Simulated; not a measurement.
A series of calculations on WH$_{2}$OCl$_{5}$F

Part 1: Relaxation

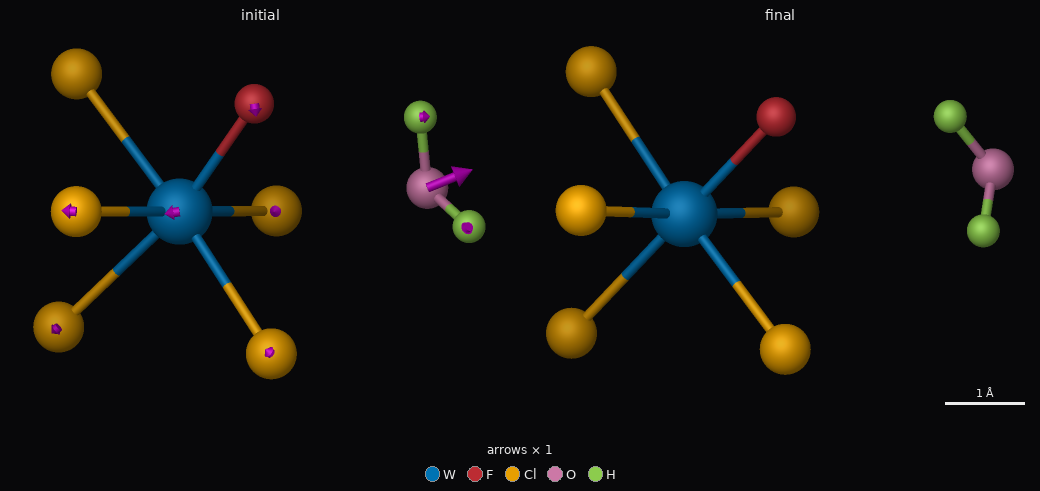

The structure of WH$_{2}$OCl$_{5}$F before (left) and after (right) a relaxation, at one scale. The purple arrows give the displacements, at their true length.

The picture is a ball-and-stick view, seen at a tilt.

The run was meant to prepare an end point of a later path (reaction) calculation, from a guessed geometry; whether the relaxed structure still is that end point isn't judged here.

All numbers below come from an electronic-structure code, RKS PBE/def2-SVP. Settings: no spin polarisation; force threshold 0.03 eV/Å; at most 50 steps.

> What changed between the two?

The largest move after the best rigid fit is that of the O atom, 0.63 Å. Largest moves by element: O 0.63 Å, W 0.20 Å, Cl 0.19 Å, F 0.17 Å, H 0.14 Å. Among the contacts that change: O–W 3.161 → 3.958 Å, F–W 1.868 → 1.898 Å, Cl–W 2.340 → 2.316 Å, Cl–W 2.320 → 2.301 Å. Among the angles between lasting bonds that change: F–W–Cl 98.2° → 87.7°, F–W–Cl 169.2° → 178.6°, F–W–Cl 96.4° → 89.0°. The energy falls by 0.308 eV in 10 accepted moves (13 points after the start). The largest force component goes from 0.93 to 0.025 eV/Å. The line search rejected the trial steps at points 3, 9, 12 of the run, counted from 0. The forces were under the threshold at step 10 (counted from 0), but the run went on from there.

Part 2: Relaxation

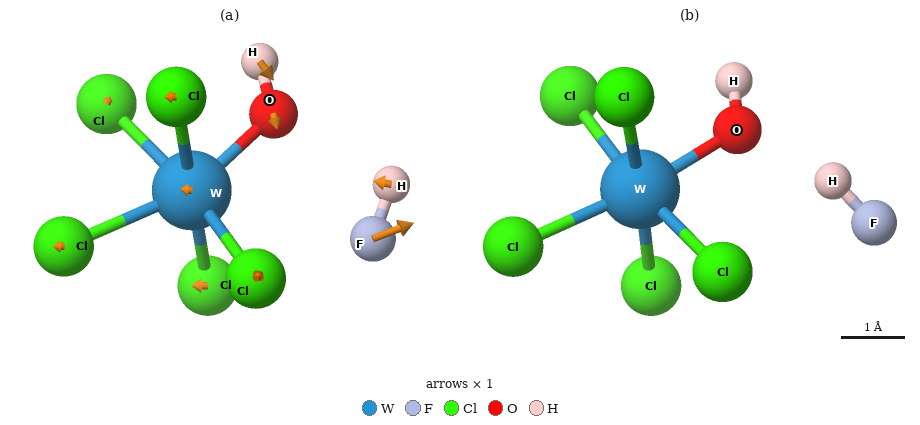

The structure of WH2OCl5F before (left) and after (right) a relaxation, at one scale. The orange arrows give the displacements, at their true length.

Style: ball-and-stick. Shown at a tilt.

The run was meant to prepare an end point of a later path (reaction) calculation, from a guessed geometry; whether the relaxed structure still is that end point isn't judged here.

Method: RKS PBE/def2-SVP. (no spin polarisation; force threshold 0.03 eV/Å; at most 50 steps)

Q: Describe what moved and what it gained.

A: The largest move after the best rigid fit is that of the F atom, 0.72 Å. Largest moves by element: F 0.72 Å, H 0.39 Å, O 0.28 Å, Cl 0.27 Å, W 0.19 Å. Among the contacts that change: F–W 3.066 → 3.867 Å, Cl–W 2.394 → 2.354 Å, Cl–W 2.354 → 2.332 Å, F–H 0.929 → 0.944 Å. Bond angles that change, for instance: Cl–W–O 108.5° → 90.1°, Cl–W–O 160.3° → 172.1°, Cl–W–Cl 90.1° → 97.8°. The energy falls by 32.1 kJ/mol in 8 accepted moves (10 points after the start). Largest force component: 0.5 eV/Å at the start, 0.027 eV/Å at the end. The line search rejected the trial steps at points 5, 9 of the run, counted from 0. Cost: 28 s on 4 threads of Intel(R) Xeon(R) CPU @ 2.60GHz (Ice Lake) (shared host), peak memory 0.3 GiB.

Limits of the set-up: the start holds two separate molecules, 2.2 Å apart at their closest, whose relative position is a soft coordinate and is computed without a dispersion correction.

Part 3: Path

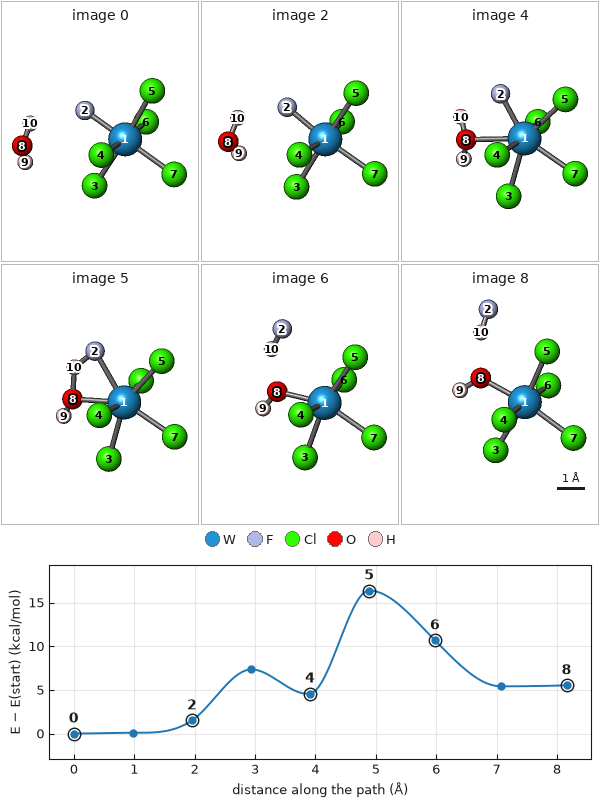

NEB run on WH$_{2}$OCl$_{5}$F, made up at the start of WCl₅F and H₂O. Images are numbered from 0 (start) to 8 (end). The picture is a ball-and-stick view, seen from a free direction.

These are results of an electronic-structure code, RKS PBE/def2-SVP, not measurements. Set-up: 7 movable images; climbing image; force threshold 0.05 eV/Å; iteration limit 60; starting path through a guess of the saddle point.

Q: Read off the barrier and say what moves.

A: Forward barrier 16.4 kcal/mol, backward barrier 10.9 kcal/mol, with image 5 at the top; the reaction energy is +5.5 kcal/mol. The profile has 2 maxima (images 3, 5) with a dip at image 4 (+4.6 kcal/mol), so the process runs in steps. The path has more than one stage, and so few images may leave a stage unresolved. Breaking: O8–H10 (0.98 → 1.23 at the top → 1.74 Å), W1–F2 (1.90 → 2.23 at the top → 3.87 Å). Forming: F2–H10 (2.21 → 1.12 at the top → 0.94 Å), W1–O8 (3.96 → 2.07 at the top → 1.93 Å). The band converged in 23 iterations. The largest component of the band force went from 8 to 0.048 eV/Å. The climbing image converged on the top of the path. Its vibrational analysis gives one imaginary mode (443i cm⁻¹), as a transition state must have.

Limits of the set-up: the start holds two separate molecules, 2.2 Å apart at their closest, whose relative position is a soft coordinate and is computed without a dispersion correction.

The run took 6.5 min on 4 threads of Intel(R) Xeon(R) CPU @ 2.60GHz (Ice Lake), with other jobs on the host, peak memory 0.33 GiB.
